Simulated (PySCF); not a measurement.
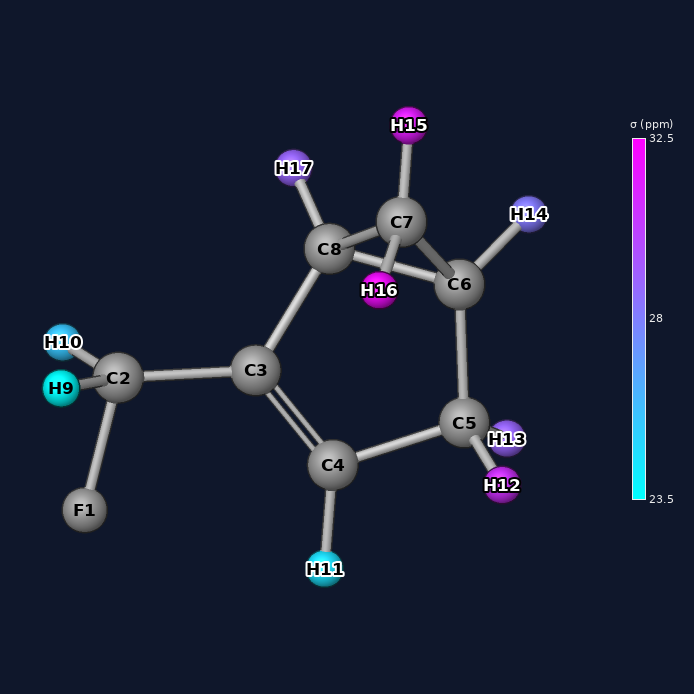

Atoms are coloured by their isotropic NMR shieldings (H only, the others grey). Geometry: a frame of a GFN2-xTB molecular-dynamics simulation, not a minimum. Level of theory: GIAO PBE0/pcSseg-1 NMR shielding, non-relativistic, gas phase (PySCF 2.14.0).

List the isotropic NMR shieldings of the H atoms.

```
atom  σ (ppm)
  H9    23.52
 H10    25.48
 H11    24.52
 H12    30.78
 H13    28.88
 H14    28.16
 H15    31.49
 H16    32.06
 H17    28.90
```

The PBE0/pcSseg-1 NMR shielding run behind this (17 atoms in its input) took 86 s of wall time on one thread (processor not recorded).
